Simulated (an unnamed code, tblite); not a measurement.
## Ligand exchange: CH3NO + C3H8MgO → CH2O2 + C3H9MgN

Species: CH3NO (formamide) `NC=O`, singlet; C3H8MgO `C[CH](C)[Mg][OH]`, singlet; CH2O2 (formic acid) `O=CO`, singlet; C3H9MgN `C[CH](C)[Mg][NH2]`, singlet. The partners trade NH2 for OH: C–NH2 and Mg–OH bonds give way to C–OH and Mg–NH2.

Shapes, held fixed at every level: PBE0-D4/def2-TZVP. Flexible molecules stand in one conformer, not always the lowest. Programs: unnamed code, tblite 0.8.0. Electronic energies: no zero-point or thermal term.

```json
{"level": "GFN1-xTB", "kind": "semi-empirical", "ΔE (kJ/mol)": "+73.9", "less CCSD(T)/def2-TZVPP": "+9.1"}
{"level": "HF/def2-TZVPP", "kind": "Hartree–Fock", "ΔE (kJ/mol)": "+73.3", "less CCSD(T)/def2-TZVPP": "+8.5"}
{"level": "PBE0-D4/def2-TZVPP", "kind": "global hybrid", "ΔE (kJ/mol)": "+71.3", "less CCSD(T)/def2-TZVPP": "+6.5"}
{"level": "wB97X-V/def2-TZVPP", "kind": "range-separated hybrid", "ΔE (kJ/mol)": "+70.8", "less CCSD(T)/def2-TZVPP": "+6.0"}
{"level": "MP2/def2-TZVPP", "kind": "perturbation theory", "ΔE (kJ/mol)": "+70.4", "less CCSD(T)/def2-TZVPP": "+5.6"}
{"level": "CCSD(T)/def2-SVP", "kind": "coupled cluster or CI", "ΔE (kJ/mol)": "+68.9", "less CCSD(T)/def2-TZVPP": "+4.1"}
{"level": "CCSD/def2-TZVPP", "kind": "coupled cluster or CI", "ΔE (kJ/mol)": "+66.8", "less CCSD(T)/def2-TZVPP": "+2.0"}
{"level": "CCSD(T)/def2-TZVPP", "kind": "coupled cluster or CI", "ΔE (kJ/mol)": "+64.8", "less CCSD(T)/def2-TZVPP": "0.0"}
```

The highest level, CCSD(T)/def2-TZVPP, gives ΔE = +64.8 kJ/mol; the levels span +64.8 to +73.9. The column of differences is taken from that level and isn't an error. No measured value is set beside it here. Outer-core shells of Mg are correlated, in sets that cover them unevenly.

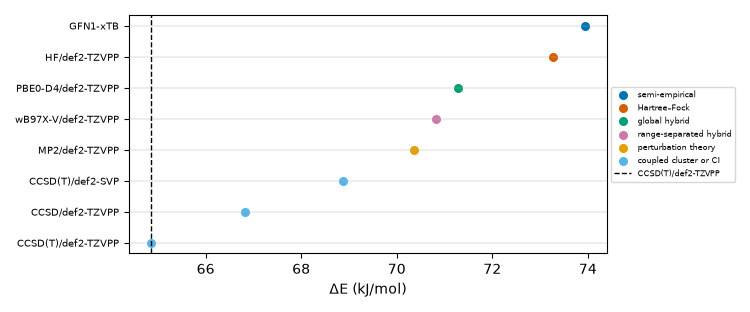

The values of the table, level by level.

Timing: CCSD(T)/def2-TZVPP single point in the unnamed code (4 runs, 5 to 14 atoms), 1.8 s to 4 min each on 2 to 4 threads. Some hosts were shared, so the times are rough. The unnamed code was a development build.
